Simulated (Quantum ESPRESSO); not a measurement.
# Band structures of GeS and SnS

GeS and SnS in single layers of one structure, both computed with PBE in Quantum ESPRESSO. They differ in one element alone, Ge and Sn, which stand in one column of the periodic table. Each panel has its zero at its own valence-band top.

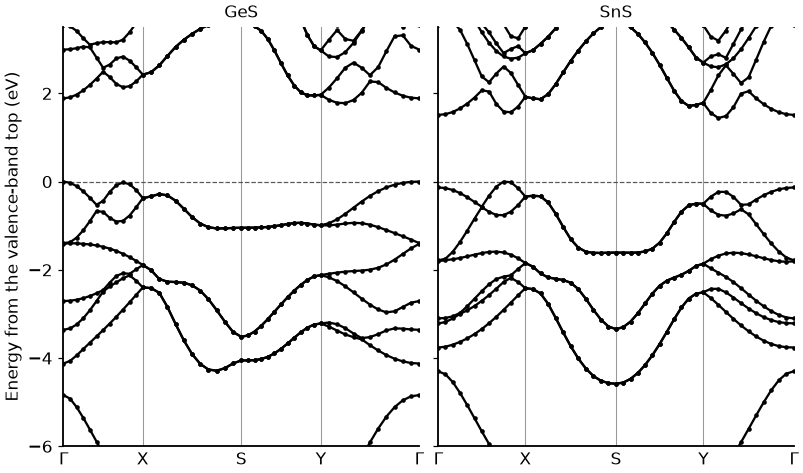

| compound | a (Å) | gap on the path (eV) | kind | valence top | conduction bottom |
| --- | --- | --- | --- | --- | --- |
| GeS | 4.51 | 1.78 | indirect | Γ | between Y and Γ (about 25 % of the way from Y) |
| SnS | 4.21 | 1.44 | indirect | between X and Γ (about 25 % of the way from X) | between Y and Γ (about 17 % of the way from Y) |

From GeS to SnS the gap falls, from 1.78 to 1.44 eV. Both gaps are indirect on this path. Spin–orbit coupling is left out, which matters most for the heaviest of them.

Wall times in the study that this comes from, which may hold more runs than are used here (Quantum ESPRESSO's pw.x, PBE, 4 atoms, cutoff 40 Ry), on shared hosts:

| run | formula | k-mesh | hardware | wall time |
| --- | --- | --- | --- | --- |
| SCF | GeS | 8×8×1 | 4 MPI ranks of Arm Neoverse V1 | 36 s |
| bands at fixed density | GeS | – | 4 MPI ranks of Arm Neoverse V1 | 40 s |
| SCF | SnS | 8×8×1 | 4 MPI ranks of Intel Xeon Platinum 8259CL at 2.50GHz (Skylake/Cascade Lake) | 43 s |
| bands at fixed density | SnS | – | 4 MPI ranks of Intel Xeon Platinum 8259CL at 2.50GHz (Skylake/Cascade Lake) | 51 s |

Each time is that of one step. Some steps read the files of earlier runs, which need not all be listed here.

[This study's Quantum ESPRESSO runs used version 7.5.]
